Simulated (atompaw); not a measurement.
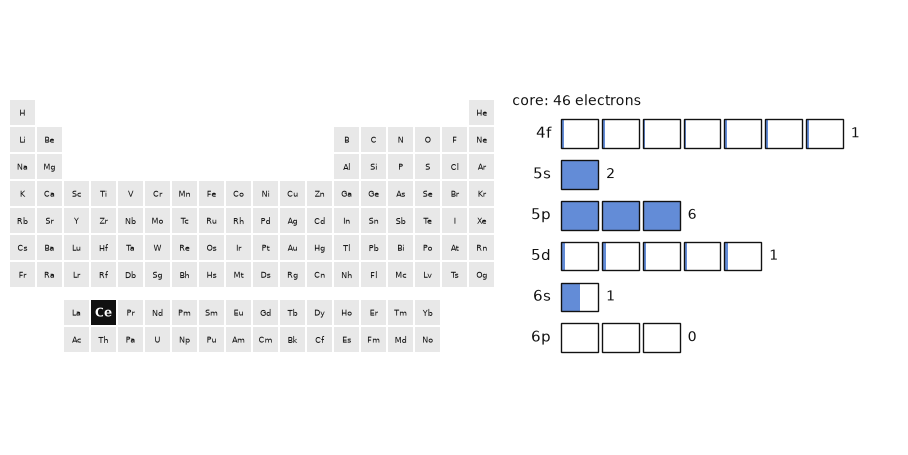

Figure 1. Left, the place of cerium in the periodic table; right, the valence shells of the reference configuration: a box for each of the 2l + 1 orbitals, shaded by the share of the shell that is filled, with the electron count at the right.

## Ce: pseudopotential generation

Cerium (Ce, Z = 58), core [Kr] 4d10, reference valence 4f1 5s2 5p6 5d1 6s1 6p0 (an ion of charge +1), valence charge 12. Computed at this level: PAW (atompaw) potential, PBE, scalar-relativistic, made with atompaw 4.2.0.5.

### Input file
```
Ce 58
GGA-PBE scalarrelativistic loggrid 2001 logderivrange -5 5 251
6 6 5 4 0 0
6 0 1
6 1 0
5 2 1
4 3 1
0 0 0
c
c
c
c
v
v
c
c
c
v
v
c
c
v
v
3
3.00 1.84 2.80 2.70
n
n
y
0.7
n
y
0.7
n
bloechl sinc
4 0.5 ultrasoft
```

The lines that ask for output files, and the closing END, are left off the end of the input.

Hardware: 1 CPU thread, shared host.

Launched with:
```bash
atompaw < Ce.input > Ce.log
```

### Log
```
 Completed calculations for Ce (AE)

 Exchange-correlation type: GGA, Perdew-Burke-Ernzerhof

 Radial integration grid is logarithmic
 r0 =   1.1590330E-04 h =   6.7223912E-03   n =      2001 rmax =   8.0000000E+01

 Scalar relativistic calculation

 AEatom converged in  34 iterations
   nz     =  58.00
   delta  =       1.496843155102E-14

 All Electron Orbital energies:
  n  l      occupancy      energy
  1  0      2.0000000E+00 -2.9603202E+03
  2  0      2.0000000E+00 -4.7435456E+02
  3  0      2.0000000E+00 -1.0248683E+02
  4  0      2.0000000E+00 -2.1085183E+01
  5  0      2.0000000E+00 -3.4172583E+00
  6  0      1.0000000E+00 -6.2402234E-01
  2  1      6.0000000E+00 -4.2486054E+02
  3  1      6.0000000E+00 -8.6748271E+01
  4  1      6.0000000E+00 -1.5948111E+01
  5  1      6.0000000E+00 -2.1398761E+00
  6  1      0.0000000E+00 -4.0114078E-01
  3  2      1.0000000E+01 -6.4399510E+01
  4  2      1.0000000E+01 -8.5557330E+00
  5  2      1.0000000E+00 -6.2938643E-01
  4  3      1.0000000E+00 -8.2940733E-01

 Total energy
   Total                    :   -17720.46688917224674

 ---
 Completed calculations for Ce (SC)

 Exchange-correlation type: GGA, Perdew-Burke-Ernzerhof

 Radial integration grid is logarithmic
 r0 =   1.1590330E-04 h =   6.7223912E-03   n =      2001 rmax =   8.0000000E+01

 Scalar relativistic calculation

 SCatom converged in   5 iterations
   nz     =  58.00
   delta  =       1.107047208892E-14

 Valence Electron Orbital energies:
  n  l      occupancy      energy
   5  0      2.0000000E+00 -3.4172583E+00
   6  0      1.0000000E+00 -6.2402234E-01
   5  1      6.0000000E+00 -2.1398761E+00
   6  1      0.0000000E+00 -4.0114078E-01
   5  2      1.0000000E+00 -6.2938643E-01
   4  3      1.0000000E+00 -8.2940733E-01

 Total energy
   Total                    :   -17720.46688914210972
   Valence                  :     -481.15310598524263

 PAW parameters:
       lmax =            3
         rc =    3.0085632617919149
        irc =         1513
   rc_shape =    1.8417269251619484
    rc_vloc =    2.8129564624383452
    rc_core =    2.7017508043038609
   Vloc: Non norm-conserving form with l= 4;e=   5.0000E-01
   Projector type: Bloechl + Gram-Schmidt ortho.
   Sinc^2 compensation charge shape zeroed at   1.8417E+00

 Number of basis functions     8
 No.   n  nodes  l      Energy         Cp coeff         Occ
  1    5    4    0   -0.3417258E+01 -0.1114625E+01  0.2000000E+01
  2    6    5    0   -0.6240223E+00 -0.3399101E+01  0.1000000E+01
  3    5    3    1   -0.2139876E+01 -0.2348156E-01  0.6000000E+01
  4    6    4    1   -0.4011408E+00 -0.8160176E+00  0.0000000E+00
  5    5    2    2   -0.6293864E+00 -0.2717914E+00  0.1000000E+01
  6  999    3    2    0.7000000E+00 -0.2804722E+00  0.0000000E+00
  7    4    0    3   -0.8294073E+00  0.9788311E+01  0.1000000E+01
  8  999    1    3    0.7000000E+00  0.1625051E+02  0.0000000E+00

 Eigenvalues of overlap operator (in the basis of projectors):
    1        1.21098756E-01
    2        2.75552416E-01
    3        8.06370854E-01
    4        2.03157311E+00
    5        2.67461873E+00
    6        2.81908403E+00
    7        5.25453819E+00
    8        4.52983436E+01

 Orbital leakage outside PAW augmentation regions
   orb  is_core?  %out_of_sphere
   1 0    T           0.00
   2 0    T           0.00
   3 0    T           0.00
   4 0    T           0.00
   5 0    F           0.88
   6 0    F          78.50
   2 1    T           0.00
   3 1    T          -0.00
   4 1    T           0.00
   5 1    F           3.67
   6 1    F          91.52
   3 2    T           0.00
   4 2    T           0.00
   5 2    F          33.33
   4 3    F           1.47

 Summary of PAW energies
   Total valence energy     :   -481.15310498973668
   Smooth energy            :     69.97989052591149
   One center               :   -551.13299551564819
   Smooth kinetic           :     21.40932929987730
   Vloc energy              :     24.94685543393450
   Smooth exch-corr         :    -11.84282958550837
   One-center xc            :   -406.26450617244745
```

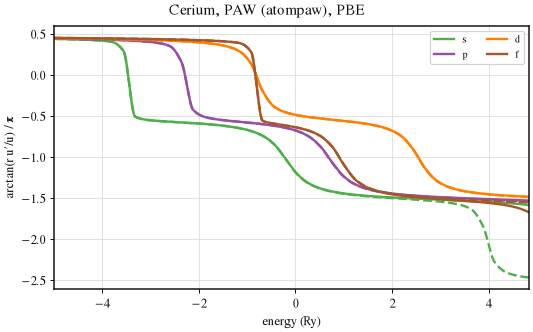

Figure 2. Unwrapped phase arctan(r u′/u) in units of π against energy, all-electron (solid) and pseudo (dashed); the pseudo phase is matched to the all-electron one at the reference energy. Here u = r R(r). A near-vertical step is a level narrower than the spacing of the points behind the curves.

- Range over which the phases agree within 0.05 rad: s: up to about 2.7 Ry; p: up to about 4.8 Ry; d: over the whole range drawn; f: up to about 3.4 Ry.
- Ghost states: Going away from the reference energies, the phases part by more than π/2 in: s at about 4.0 Ry (above its reference energy, pseudo phase lower). Such a step is either a state that only one of the two atoms has or an ordinary level shifted in energy. The separate test gives: no ghost state below the valence levels in the s, p, d, f channels.
- First channel to depart above its reference energy: the s channel: its phase error passes 0.05 rad 3.3 Ry above its reference energy, against 4.3 Ry for f.

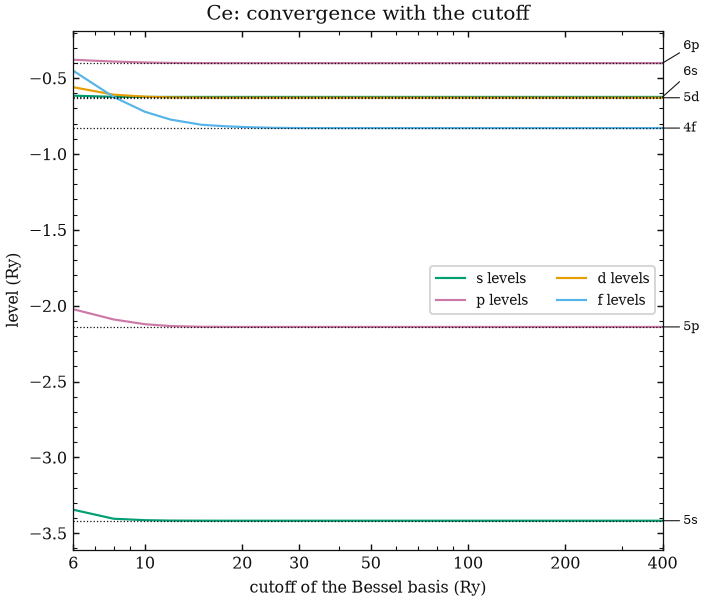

Figure 3. The pseudo-atom Hamiltonian at the reference potential is diagonalised in spherical Bessel functions (20 bohr box) up to the cutoff. Curves: the lowest levels of each channel that holds a bound state. Dotted lines: the all-electron valence levels.

- Ghost states: no ghost state below the valence levels in the s, p, d, f channels. The curves of the valence states settle on the dotted lines.
- All-electron valence levels: 5s: -3.4 Ry; 6s: -0.62 Ry; 5p: -2.14 Ry; 6p: -0.40 Ry; 5d: -0.63 Ry; 4f: -0.83 Ry.

### Key numbers

- outcome: generated
- cutoffs needed: 21 Ry and 30 Ry (the cutoffs, on a coarse ladder, from which the occupation-weighted sum of valence levels, in a spherical-Bessel basis at the reference potential, stays within 10 and 1 mRy of its value at 400 Ry); ghost states and empty shells don't enter this sum
- ghost test: no ghost state below the valence levels in the s, p, d, f channels (spherical-Bessel basis up to 400 Ry, 20 bohr box)
- lowest eigenvalue of the overlap operator S in a Bessel basis (separate test): 0.41 (s channel)
- overlap eigenvalues printed by atompaw (projector basis): 0.121, 0.276, 0.806, 2.03, 2.67, 2.82, 5.25, 45.3
- share of each valence orbital outside the PAW sphere: 5s 1 %, 6s 78 %, 5p 4 %, 6p 92 %, 5d 33 %, 4f 1 %
- range over which the phases arctan(r u′/u) at the test radius agree within 0.05 rad (a looser test near the poles than one of phase shifts): s: up to about 2.7 Ry; p: up to about 4.8 Ry; d: over the whole range computed; f: up to about 3.4 Ry
- valence energy, all-electron and PAW: −481.1531 and −481.1531 Ry
- wall time: 15 s

### Remarks

The scattering phases part by more than π/2 and stay apart in s from about 4.0 Ry: a level there is either far displaced or one that only the pseudo-atom has.
